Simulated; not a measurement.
## Electronic structure of F$_{2}$H$_{4}$N$_{2}$Si in real space

| atom | x (Å) | y (Å) | z (Å) |
| --- | --- | --- | --- |
| Si | 0.0340 | 0.0569 | -0.1177 |
| F | 0.0200 | -0.2489 | 1.4902 |
| N | 1.6912 | 0.1325 | -0.5370 |
| H | 2.3794 | -0.4393 | -0.0430 |
| H | 1.9778 | 0.3330 | -1.4970 |
| N | -0.7615 | 1.4772 | -0.6449 |
| H | -1.7744 | 1.4851 | -0.7814 |
| H | -0.4006 | 2.4001 | -0.3963 |
| F | -0.8378 | -1.1731 | -0.7552 |

Theory: RKS BLYP-D4/def2-SVP.

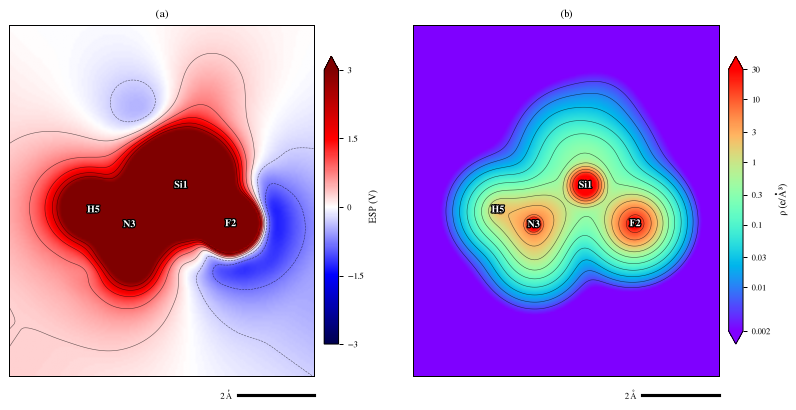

Figure 1. (a) molecular electrostatic potential; (b) total electron density on the plane of atoms Si1, N3 and H5.

> Describe what can be read from this map.

The plane passes through Si, F, N and H nuclei. Si–F (1.64 Å): the density is about 0.99 e/Å³ at the midpoint. Si–N (1.71 Å): ρ at the midpoint is about 1.1 e/Å³. N–H (1.02 Å): ρ is about 2.7 e/Å³ halfway. In this plane, outside the dense part of the molecule, the potential is most negative (−1.3 V) near F2.

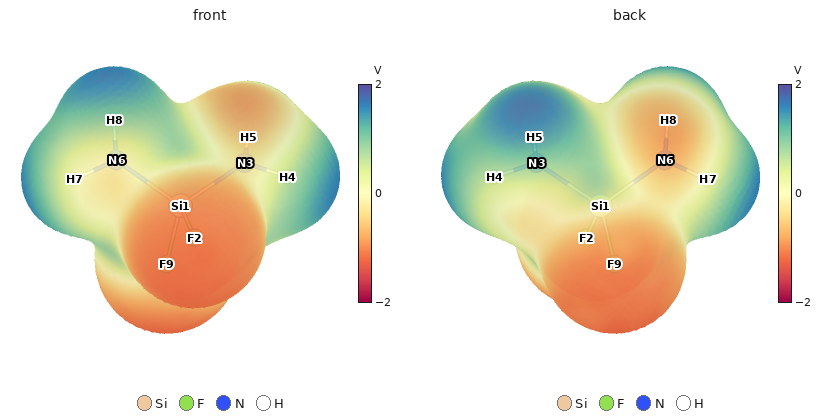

Figure 2. The molecular electrostatic potential painted on the density surface at 0.002 e/bohr³, seen from the front and from behind; red is negative and blue positive.

> Describe the electrostatic potential map.

The most negative region (about −1.2 V) lies over F2 and F9, the most positive (about +1.7 V) over H4, H5 and H8.

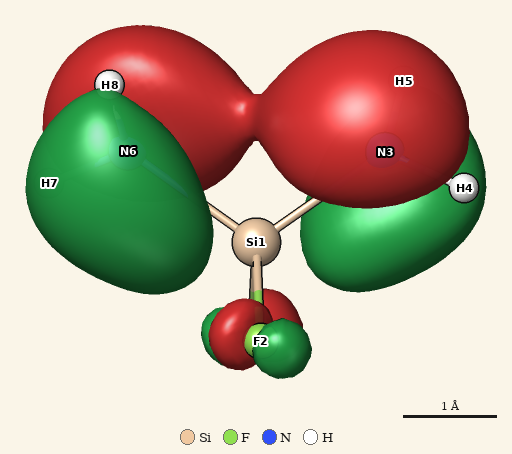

Figure 3. The HOMO at ±0.1 Å⁻³ᐟ² (green and red are the two phases), seen across its widest extent.

> Describe this orbital and give its energy.

By Hirshfeld shares it lies mainly on N3 (about 40 %) and N6 (about 40 %); largely a combination of lone pairs on N3 and N6. Its energy is −6.02 eV.

Time and hardware: the BLYP-D4/def2-SVP relaxation behind this (9 atoms in its input) needed 18 s of wall time on 2 threads of Arm Neoverse V1, with a peak memory of 0.13 GiB. Command: `dft run input.yaml --threads 2 --pin off --max-ram 3072MiB --backend cpu --events-out ev --progress --plain --runs-dir out`. The host was shared, and the program was a development build.
